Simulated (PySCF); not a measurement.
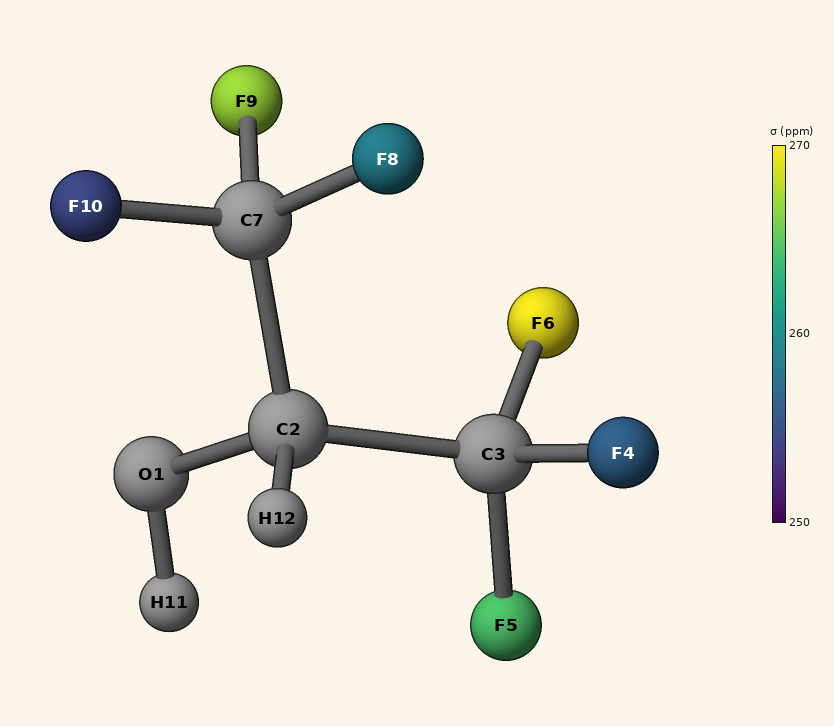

Atoms are coloured by their isotropic NMR shieldings (F only, the others grey). The computed structure is the end point of a GFN2-xTB optimisation. No frequency run is at hand to confirm it as a minimum. Level of theory: GIAO PBE0/pcSseg-1 NMR shielding, non-relativistic, gas phase (PySCF 2.14.0).

Give the isotropic NMR shieldings of the F atoms atom by atom.

| atom | σ (ppm) |
| --- | --- |
| F4 | 256.3 |
| F5 | 264.4 |
| F6 | 269.5 |
| F8 | 258.6 |
| F9 | 267.1 |
| F10 | 254.4 |

Run time: the PBE0/pcSseg-1 NMR shielding run behind this (12 atoms in its input) took 54 s of wall time on one thread (processor not recorded).
